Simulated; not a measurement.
Single-point calculation of GdNi

System: GdNi (4 atoms in the cell).
Method: DFT PBE+U, scalar-relativistic, plane waves, PAW, Ueff = 6 eV on Gd f, spin-polarised.

It belongs to a series of runs on one base structure; here: coarse mesh, to find the state of the open shells. Figures and captions count atoms from 1; the log counts them from 0 in places.

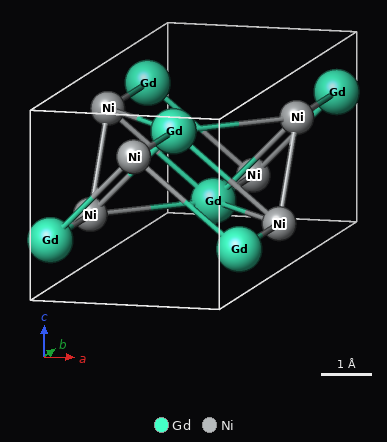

Figure 1. The structure (ball-and-stick view of the cell 2 times as large as that of the calculation, set on its symmetry axes, seen slightly off an axis). An atom can appear more than once, as a periodic image. Near neighbours in the periodic cell (some may lie outside the picture): Gd has 7 Ni at 2.93 to 3.06 Å; Ni has 7 Gd at 2.93 to 3.06 Å and 2 Ni at 2.38 Å.

Input:
```yaml
crystal:
  lattice:
    - [1.9930760717, -5.2667747917, 0.0]
    - [1.9930760717, 5.2667747917, 0.0]
    - [0.0, 0.0, 3.9277960111]
  atoms:
    - { symbol: Gd, position: [0.85475, 0.14525, 0.25], spin: 7.0 }
    - { symbol: Gd, position: [0.14525, 0.85475, 0.75], spin: 7.0 }
    - { symbol: Ni, position: [0.564, 0.436, 0.25], spin: 0.8 }
    - { symbol: Ni, position: [0.436, 0.564, 0.75], spin: 0.8 }
basis:
  ecutwfc: 420
  ecutrho_ratio: 4
kpoints:
  mp_grid: { grid: [4, 4, 4] }
hamiltonian:
  xc: pbe
  hubbard: { sites: [{ species: Gd, l: f, u_eff: 6.0 }] }
scf:
  occupations: { method: gaussian, width: 0.05 }
output:
  forces: true
  stress: true
  eigenvalues: true
  populations: true
  hubbard: { sites: [{ species: Gd, l: f }] }
magnetization:
  spin_polarized: true
```

Command:
```bash
dft run input.yaml --threads 4 --pin off --max-ram 6144MiB --backend cpu --events-out ev --progress --plain --runs-dir out
```

The program's output:
```
Gd: projections on atomic orbitals take those of the free atom [Kr 4d10] 4f7 5s2 5p6 5d1 6s2, of charge +0.00 (hamiltonian.pseudopotentials.projection_atoms); the dataset's partial waves leave at most 2.5e-4 of an orbital's norm unspanned inside its sphere
Ni: projections on atomic orbitals take those of the free atom [Ne] 3s2 3p6 3d8 4s2, of charge +0.00 (hamiltonian.pseudopotentials.projection_atoms); the dataset's partial waves leave at most 1.6e-6 of an orbital's norm unspanned inside its sphere
Engine: dft, aarch64-unknown-linux-gnu
Pseudopotentials: kind: paw
Pseudopotential: Gd, paw, valence charge 18, recommended cutoff 420 eV (normal), Gd.paw
Pseudopotential: Ni, paw, valence charge 18, recommended cutoff 420 eV (normal), Ni.paw
Functional definition: PBE
  parameter kappa = 0.804
  parameter beta = 0.06672455060314922
  exchange = pbe_x(kappa = kappa, mu = beta*pi^2/3)
  correlation = pbe_c(beta = beta)
Crystal: 4 atoms, lattice volume = 82.461 Å³
Basis set: ecut = 420 eV, 1623 PW (Γ), exchange–correlation on 80×80×54 points (8 copies of the dense FFT grid, shifted against one another)
Bands: 53, of which v1, the nominal top of the filled ones, is band 36 counted from 1 (35 counted from 0)
Symmetry: 8 space group operations
Space group: Cmcm (ITA 63), of the structure as read, at distance tolerance 4.4e-5 Å
Magnetic group: BNS 63.457 (UNI 555), of the structure as read, at distance tolerance 4.4e-5 Å
k-points: 21 of 64
Non-local potential: Gd, projectors of the file, l = 0: 3, l = 1: 2, l = 2: 2, l = 3: 3
Non-local potential: Ni, projectors of the file, l = 0: 3, l = 1: 2, l = 2: 3, l = 3: 1
PAW form: soft (Blöchl's): semilocal exchange-correlation on the pseudo side does not see the compensation charge
PAW one-centre angular grid: Gd, 590 points (default); XC on 64 Gauss nodes
PAW one-centre angular grid: Ni, 590 points (default); XC on 64 Gauss nodes
Initial density: superposition of atomic densities (chi_scale 0.1, normalization cell)
Starting moments: Σ|m| = 1.6 μB on 2 of 4 sites
Initial wavefunctions: pseudopotential atomic-orbital guess
Functional: x = pbe(κ = 0.804, μ = 0.2195149727645171), c = pbe(β = 0.06672455060314922)
SCF iter   1: F=—  HF=-30347.995222 eV  |F-HF|=—  |Δ(HF+E_count)|=         —  Δρ=1.47e-1 (↑3.97e-2 ↓1.47e-1)  dr2=3.28e1  dr2_m=2.54e0  M=14.436 μB ∫|m|=14.457 μB  β_m=0.30  ethr=3.10e-3  ⟨swp⟩=5.8  Hψ=7460  notcnv=0  defer=58
preconditioner: auto → Resta (q_TF=auto, 2.667 Å⁻¹)  ε∞=6.9  [insulator: Δε(μ)=0.073 eV  Ē_g=12.136 eV  σ=0.050 eV  W_gap=0.52  n_scr=26 (ndim 8)  ℏωp=29.5 eV  f_vac=0.000  D(μ)=1.49/eV (n_scr^D=8)  ε∞_Penn≈6.9]
spin=Collinear: Resta preconditioning applied to the charge; magnetization (m = ρ↑ − ρ↓) channel mixes plain (no charge-response kernel on spin).
SCF iter   2: F=—  HF=-30346.284279 eV  |F-HF|=—  |Δ(HF+E_count)|=    1.71e0  Δρ=1.05e-1 (↑1.05e-1 ↓7.48e-2)  dr2=1.38e1  dr2_m=7.56e-1  M=15.040 μB ∫|m|=15.040 μB  β_m=0.26  ethr=3.10e-3  ⟨swp⟩=3.3  Hψ=5350  notcnv=0
preconditioner: auto → Kerker (q_TF=auto, 2.667 Å⁻¹)  [metal: Δε(μ)=0.025 eV  Ē_g=11.248 eV  σ=0.050 eV  W_gap=0.28  n_scr=26 (ndim 8)  ℏωp=29.5 eV  f_vac=0.000  D(μ)=4.21/eV (n_scr^D=38)]
spin=Collinear: Kerker preconditioning applied to the charge; magnetization (m = ρ↑ − ρ↓) channel mixes plain (no charge-response kernel on spin).
SCF iter   3: F=—  HF=-30345.681340 eV  |F-HF|=—  |Δ(HF+E_count)|=   6.03e-1  Δρ=7.76e-2 (↑1.37e-2 ↓7.76e-2)  dr2=8.87e0  dr2_m=1.09e0  M=14.538 μB ∫|m|=14.546 μB  β_m=0.14  ethr=3.10e-3  ⟨swp⟩=2.4  Hψ=4652  notcnv=0
SCF iter   4: F=—  HF=-30345.152555 eV  |F-HF|=—  |Δ(HF+E_count)|=   5.29e-1  Δρ=3.64e-2 (↑2.34e-2 ↓3.64e-2)  dr2=1.45e0  dr2_m=5.53e-1  M=14.709 μB ∫|m|=14.713 μB  β_m=0.26  ethr=3.10e-3  ⟨swp⟩=2.1  Hψ=3091  notcnv=0
SCF iter   5: F=—  HF=-30345.279080 eV  |F-HF|=—  |Δ(HF+E_count)|=   1.27e-1  Δρ=4.69e-2 (↑4.69e-2 ↓3.36e-2)  dr2=4.50e0  dr2_m=4.81e-2  M=15.112 μB ∫|m|=15.114 μB  β_m=0.41  ethr=2.02e-3  ⟨swp⟩=3.4  Hψ=4535  notcnv=0
SCF iter   6: F=—  HF=-30345.276169 eV  |F-HF|=—  |Δ(HF+E_count)|=   2.91e-3  Δρ=4.37e-2 (↑4.37e-2 ↓3.34e-2)  dr2=4.38e0  dr2_m=2.62e-2  M=15.120 μB ∫|m|=15.147 μB  β_m=0.70  ethr=2.02e-3  ⟨swp⟩=1.7  Hψ=2885  notcnv=0
SCF iter   7: F=—  HF=-30345.068784 eV  |F-HF|=—  |Δ(HF+E_count)|=   2.07e-1  Δρ=2.37e-3 (↑1.76e-3 ↓2.37e-3)  dr2=1.86e-2  dr2_m=1.58e-3  M=15.026 μB ∫|m|=15.329 μB  β_m=0.68  ethr=2.02e-3  ⟨swp⟩=2.0  Hψ=3052  notcnv=0
SCF iter   8: F=—  HF=-30345.071624 eV  |F-HF|=—  |Δ(HF+E_count)|=   2.84e-3  Δρ=2.52e-3 (↑2.08e-3 ↓2.52e-3)  dr2=2.07e-2  dr2_m=5.33e-4  M=15.060 μB ∫|m|=15.360 μB  β_m=0.84  ethr=2.59e-5  ⟨swp⟩=2.1  Hψ=3627  notcnv=0
SCF iter   9: F=—  HF=-30345.071945 eV  |F-HF|=—  |Δ(HF+E_count)|=   3.20e-4  Δρ=1.76e-3 (↑1.76e-3 ↓1.62e-3)  dr2=1.05e-2  dr2_m=4.79e-5  M=15.093 μB ∫|m|=15.404 μB  β_m=0.78  ethr=2.59e-5  ⟨swp⟩=1.5  Hψ=2683  notcnv=0
SCF iter  10: F=—  HF=-30345.071629 eV  |F-HF|=—  |Δ(HF+E_count)|=   3.16e-4  Δρ=1.12e-3 (↑1.03e-3 ↓1.12e-3)  dr2=4.03e-3  dr2_m=6.12e-6  M=15.100 μB ∫|m|=15.424 μB  β_m=0.67  ethr=1.46e-5  ⟨swp⟩=1.0  Hψ=2226  notcnv=0
SCF iter  11: F=—  HF=-30345.071388 eV  |F-HF|=—  |Δ(HF+E_count)|=   2.41e-4  Δρ=3.04e-4 (↑3.04e-4 ↓8.74e-5)  dr2=4.02e-5  dr2_m=2.46e-5  M=15.098 μB ∫|m|=15.421 μB  β_m=0.84  ethr=5.59e-6  ⟨swp⟩=1.1  Hψ=2232  notcnv=0
SCF iter  12: F=—  HF=-30345.071406 eV  |F-HF|=—  |Δ(HF+E_count)|=   1.83e-5  Δρ=2.16e-4 (↑2.16e-4 ↓1.73e-4)  dr2=1.16e-4  dr2_m=5.28e-7  M=15.098 μB ∫|m|=15.414 μB  β_m=0.84  ethr=5.58e-8  ⟨swp⟩=2.2  Hψ=3676  notcnv=0
Initial density: handed on by an earlier stage of this run
Starting moments: Σ|m| = 1.6 μB on 2 of 4 sites; this step starts from the density that it was given
iter 1 solved again at ethr=1.40e-7 eV; its pass at ethr=1.39e-6 eV (dr2=1.00e-4 eV) is discarded
SCF iter   1: F=—  HF=-30345.071408 eV  |F-HF|=—  |Δ(HF+E_count)|=         —  Δρ=2.14e-4 (↑2.14e-4 ↓1.57e-4)  dr2=1.04e-4  dr2_m=7.77e-7  M=15.097 μB ∫|m|=15.414 μB  ethr=1.40e-7  ⟨swp⟩=2.0  Hψ=15297  notcnv=0
iteration 1: the SCF starts in the orbital order of the open f shells that the search before it chose, by its bands or by converging an SCF in each of two, with that order's moments; no other order was found more than 0.2 meV higher (one found slightly lower counts as degenerate)
preconditioner: auto → Kerker (q_TF=auto, 2.667 Å⁻¹)  [metal: Δε(μ)=0.046 eV  Ē_g=11.345 eV  σ=0.050 eV  W_gap=0.44  n_scr=26 (ndim 8)  ℏωp=29.5 eV  f_vac=0.000  D(μ)=3.38/eV (n_scr^D=26)]
spin=Collinear: Kerker preconditioning applied to the charge; magnetization (m = ρ↑ − ρ↓) channel mixes plain (no charge-response kernel on spin).
SCF iter   2: F=—  HF=-30345.072575 eV  |F-HF|=—  |Δ(HF+E_count)|=         —  Δρ=2.54e-3 (↑2.54e-3 ↓2.32e-3)  dr2=1.76e-2  dr2_m=1.30e-5  M=15.102 μB ∫|m|=15.424 μB  β_m=0.30  ethr=1.40e-7  ⟨swp⟩=3.0  Hψ=4131  notcnv=0
Mixer restart at iter 2: flushing history
SCF iter   3: F=—  HF=-30345.072623 eV  |F-HF|=—  |Δ(HF+E_count)|=   4.72e-5  Δρ=2.70e-3 (↑2.70e-3 ↓2.44e-3)  dr2=1.51e-2  dr2_m=1.54e-5  M=15.094 μB ∫|m|=15.407 μB  β_m=0.20  ethr=1.40e-7  ⟨swp⟩=3.3  Hψ=5059  notcnv=0
SCF iter   4: F=—  HF=-30345.071435 eV  |F-HF|=—  |Δ(HF+E_count)|=   1.19e-3  Δρ=2.48e-4 (↑2.48e-4 ↓2.23e-4)  dr2=1.08e-4  dr2_m=1.85e-7  M=15.098 μB ∫|m|=15.415 μB  β_m=0.51  ethr=1.40e-7  ⟨swp⟩=3.0  Hψ=4208  notcnv=0
SCF iter   5: F=—  HF=-30345.071403 eV  |F-HF|=—  |Δ(HF+E_count)|=   3.11e-5  Δρ=1.17e-4 (↑1.17e-4 ↓9.49e-5)  dr2=2.13e-5  dr2_m=1.48e-7  M=15.098 μB ∫|m|=15.414 μB  β_m=0.76  ethr=1.40e-7  ⟨swp⟩=2.0  Hψ=3647  notcnv=0
SCF iter   6: F=—  HF=-30345.071405 eV  |F-HF|=—  |Δ(HF+E_count)|=   1.06e-6  Δρ=1.19e-4 (↑1.19e-4 ↓9.69e-5)  dr2=2.83e-5  dr2_m=1.15e-7  M=15.097 μB ∫|m|=15.413 μB  β_m=0.88  ethr=2.96e-8  ⟨swp⟩=1.0  Hψ=2226  notcnv=0
SCF iter   7: F=—  HF=-30345.071403 eV  |F-HF|=—  |Δ(HF+E_count)|=   1.87e-6  Δρ=3.04e-5 (↑2.62e-5 ↓3.04e-5)  dr2=2.32e-6  dr2_m=5.63e-9  M=15.097 μB ∫|m|=15.413 μB  β_m=0.94  ethr=2.96e-8  ⟨swp⟩=2.0  Hψ=2515  notcnv=0
SCF iter   8: F=—  HF=-30345.071403 eV  |F-HF|=—  |Δ(HF+E_count)|=   3.94e-8  Δρ=1.91e-5 (↑1.63e-5 ↓1.91e-5)  dr2=8.39e-7  dr2_m=3.01e-9  M=15.097 μB ∫|m|=15.413 μB  β_m=0.81  ethr=3.23e-9  ⟨swp⟩=1.3  Hψ=2243  notcnv=0
SCF iter   9: F=-30345.071403 eV  HF=-30345.071403 eV  |F-HF|=2.59e-8  |Δ(HF+E_count)|=   6.11e-8  Δρ=4.80e-6 (↑4.80e-6 ↓2.04e-6)  dr2=3.39e-8  dr2_m=1.76e-9  M=15.097 μB ∫|m|=15.413 μB  ethr=1.39e-10  ⟨swp⟩=3.6  Hψ=8516  notcnv=0
SCF 1 converged in 9 iterations: F = -30345.071403 eV  dr2 = 3.39e-8
  greatest PAW one-centre occupation: 1.001 electrons in one spin orbital (limit 2), on the Ni atom at site 3 (counted from 0), in its partial waves of l = 1
SCF converged after 21 iterations (12 of them in the search for the orbital order of the open f shells)
Magnetization: 15.0971 μB (43.5485 up, 28.4515 down)
Absolute magnetization: 15.4131 μB (∫|ρ↑−ρ↓|, with the PAW one-centre terms)
Spin contamination: 0.0832 ħ² per cell (⟨S²⟩ above its minimum at these occupations)
Per-site moments (μB) at R_I (Å): [(7.1845931640862855, 1.2069927893238166), (7.1845931640862855, 1.2069927893238166), (-0.06792402848232934, 0.9826502429965267), (-0.06792402848232837, 0.9826502429965267)]
Free energy (F): -30345.071403 eV
Harris-Foulkes:  -30345.071403 eV  (|F-HF|=2.59e-8)
Internal energy: -30345.067166 eV  (E = F + TS)
E sigma→0 (E₀):  -30345.069284 eV
Entropy (-TS):   -0.004236 eV (-1.059 meV/atom)
Fermi energy:    14.767182 eV
--- Per-component energies (eV) ---
  E_band       = -705.835829
  E_kinetic    = 1380.458710
  E_local      = -12642.769487  (includes V_loc(G=0)·N_el)
  E_nonlocal   = 1844.647225
  E_hartree    = 5372.294552
  E_xc         = -638.674626
  E_vxc        = -727.680569  (∫ρ·V_xc dr)
  E_hubbard    = 0.132631  (on-site DFT+U / exact-exchange correction)
  E_vhub       = -41.824740  (the Hubbard potential's part of the band-sum identity)
  E_paw        = -16159.298471  (= ΣΔE_a)
  E_vpaw       = -1263.237077  (= ΣTr[D̂ρ^β])
  E_aug_tail   = 0.001023  (compensation charges beyond the density's cutoff)
  E_ewald      = -9501.858724
  E_smearing   = -0.004236  (= −TS)
  E_closure    = 0.000000  (closes the sum)
  Σ components = -30345.071403   (vs F -30345.071403, Δ=0.00e0)
--- Forces (eV/Å), atoms counted from 1 ---
  atom   1  Gd     0.00000000    -0.30430185     0.00000000
  atom   2  Gd     0.00000000     0.30430185     0.00000000
  atom   3  Ni     0.00000000    -0.25082059     0.00000000
  atom   4  Ni     0.00000000     0.25082059     0.00000000
  max |Σ_I F_I| component: 0.00e0 eV/Å
--- Stress (GPa, compression-positive) ---
        0.634398       0.000000       0.000000
        0.000000       1.170057       0.000000
        0.000000       0.000000       2.249425
  P = ⅓ Tr σ = 1.3513 GPa (13.513 kbar)
--- Band table (eV; the first three rows and the last of 42) ---
  k-point 0 ↑: bands = ["-88.1958", "-88.1755", "-48.6833", "-48.6114", "-48.5728", "-48.5640", "-48.5631", "-48.5545", "-30.5016", "-30.4346", "-8.1479", "-7.9227", "-7.8576", "-7.6952", "-7.6593", "-7.6495", "6.7464", "6.7815", "6.7924", "6.7949", "6.7966", "6.7977", "6.8015", "6.8289", "6.8306", "6.8370", "6.8396", "6.8476", "6.8499", "6.8637", "8.1984", "11.5143", "11.6660", "11.9670", "12.2482", "12.3579", "12.8650", "13.3393", "13.3668", "13.3857", "13.4414", "13.7304", "15.2550", "15.3739", "15.7772", "16.0332", "16.4097", "16.5487", "17.9240", "18.5465", "18.7702", "19.3938", "19.6555"]
  k-point 1 ↑: bands = ["-88.1928", "-88.1785", "-48.6766", "-48.6283", "-48.5701", "-48.5602", "-48.5572", "-48.5569", "-30.4883", "-30.4410", "-8.0751", "-7.9825", "-7.8278", "-7.7845", "-7.7128", "-7.7062", "6.7665", "6.7717", "6.7786", "6.7800", "6.7913", "6.8090", "6.8120", "6.8282", "6.8302", "6.8403", "6.8442", "6.8454", "6.8632", "6.8674", "9.0088", "11.4877", "11.7728", "12.2643", "12.4032", "12.6109", "12.6460", "12.8380", "13.2675", "13.6928", "13.7679", "13.8241", "14.6389", "14.9694", "15.5048", "15.5437", "16.1218", "16.4046", "18.0717", "18.7676", "19.0783", "19.2104", "20.2271"]
  k-point 2 ↑: bands = ["-88.1857", "-88.1857", "-48.6564", "-48.6564", "-48.5636", "-48.5636", "-48.5547", "-48.5547", "-30.4612", "-30.4612", "-8.0065", "-8.0065", "-7.8501", "-7.8501", "-7.7642", "-7.7642", "6.7618", "6.7618", "6.7849", "6.7849", "6.7872", "6.7872", "6.8238", "6.8238", "6.8428", "6.8428", "6.8465", "6.8465", "6.8773", "6.8773", "10.8988", "10.8988", "11.7605", "11.7605", "12.5457", "12.5457", "12.7307", "12.7307", "13.3031", "13.3031", "13.7201", "13.7201", "15.2558", "15.2558", "15.2640", "15.2640", "15.5546", "15.5546", "19.2309", "19.2309", "19.6070", "19.6070", "21.0110"]
  k-point 20 ↓: bands = ["-88.2845", "-88.2845", "-48.7653", "-48.7653", "-48.6663", "-48.6663", "-48.6328", "-48.6328", "-27.2755", "-27.2755", "-5.8947", "-5.8947", "-5.3869", "-5.3869", "-5.2711", "-5.2711", "11.7020", "11.7020", "12.1804", "12.1804", "12.4181", "12.4181", "12.6832", "12.6832", "13.3487", "13.3487", "13.3951", "13.3951", "14.9264", "14.9264", "16.7214", "16.7214", "17.2298", "17.2298", "17.8482", "17.8482", "17.8825", "17.8825", "18.0553", "18.0553", "18.1979", "18.1979", "18.2072", "18.2072", "18.3223", "18.3223", "18.3354", "18.3354", "19.1691", "19.1691", "19.8231", "19.8231", "20.8279"]
Occupation matrices written to [file]
--- Löwdin populations: 4 sites ---
  site symbol       q [e]    m [muB]
     0     Gd     18.0573     7.5867
     1     Gd     18.0573     7.5867
     2     Ni     17.7625    -0.0743
     3     Ni     17.7625    -0.0743
  spilling = 0.005006 (of n_electrons = 72.000000)
--- Occupation matrices: 2 shells (run DFT+U table (all-electron-ortho-atomic); ε = 1.87e-5) ---
  Gd0 f_4F: site group C2v (mm2)
  Gd0 f_4F up     Tr n = 6.9964  λ = 0.999 0.999 0.999 0.999 1.000 1.000 1.000  [xyz 1.00 A2(1.00) | xz2 0.61 B2(1.00) | 4× z3 0.25 A1(0.50) | x(x2-3y2) 0.61 B2(1.00)]
  Gd0 f_4F dn     Tr n = 0.0186  λ = 0.002 0.002 0.002 0.003 0.003 0.003 0.004  [yz2 0.71 A1(1.00) | z3 0.91 B1(1.00) | x(x2-3y2) 0.63 B2(1.00) | xyz 1.00 A2(1.00) | y(3x2-y2) 0.71 A1(1.00) | z(x2-y2) 0.91 B1(1.00) | xz2 0.63 B2(1.00)]
  Gd1 f_4F: site group C2v (mm2)
  Gd1 f_4F up     Tr n = 6.9964  λ = 0.999 0.999 0.999 0.999 1.000 1.000 1.000  [xyz 1.00 A2(1.00) | xz2 0.61 B2(1.00) | 4× z3 0.25 A1(0.50) | x(x2-3y2) 0.61 B2(1.00)]
  Gd1 f_4F dn     Tr n = 0.0186  λ = 0.002 0.002 0.002 0.003 0.003 0.003 0.004  [yz2 0.71 A1(1.00) | z3 0.91 B1(1.00) | x(x2-3y2) 0.63 B2(1.00) | xyz 1.00 A2(1.00) | y(3x2-y2) 0.71 A1(1.00) | z(x2-y2) 0.91 B1(1.00) | xz2 0.63 B2(1.00)]
  Tr n, λ and their labels are of the run-group-symmetrised matrices; stabiliser: 8 of 16 elements of G0×{1,Θ} (closed), max defect 9.0e-16 at τ = 4.0e-6
```

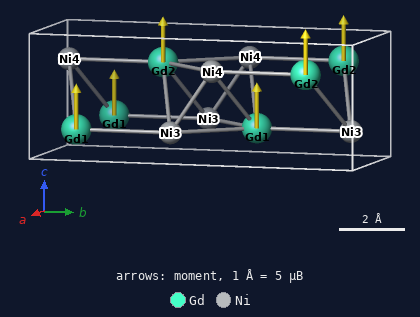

Figure 2. Magnetic moments of the sites as yellow arrows (ball-and-stick view of the cell 2 times as large as that of the calculation, set on its symmetry axes, seen slightly off an axis; atoms are numbered from 1 in the order of the input); small moments hardly show. The run is collinear, so the axis drawn is arbitrary. Site moments: Gd1, Gd2 (7.18 μB); Ni3, Ni4 (−0.07 μB). They are counted near the atoms and needn't add up to the moment of the cell.

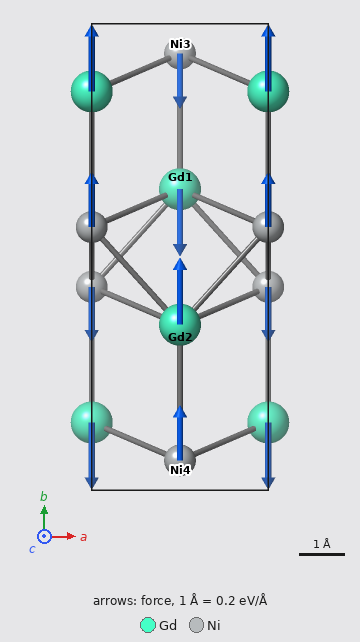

Figure 3. Forces on the atoms as blue arrows (ball-and-stick view of the cell 2 times as large as that of the calculation, set on its symmetry axes, along the c axis; atoms are numbered from 1 in the order of the input). The largest act on Gd1, Gd2 (0.30 eV/Å); Ni3, Ni4 (0.25 eV/Å). The geometry is not a stationary point of this energy.

Summary:

```csv
quantity,value
outcome,converged
space group (tolerance 0.01 Å),Cmcm (63)
electrons treated,72
free energy,−30345.0714 eV
Fermi energy,14.767 eV
gap on the k-point mesh,none (metallic)
net moment of the cell,15.10 μB
integrated absolute moment,15.41 μB
pressure,1.35 GPa
largest force (length of the vector),0.304 eV/Å
hardware,"4 threads of Arm Neoverse V1, 24 GiB of memory available, shared host"
wall time,14 s (CPU time 48 s)
peak memory,0.55 GiB
```

Remarks:

DFT+U on an f shell has many self-consistent states, and spin–orbit coupling is left out here.
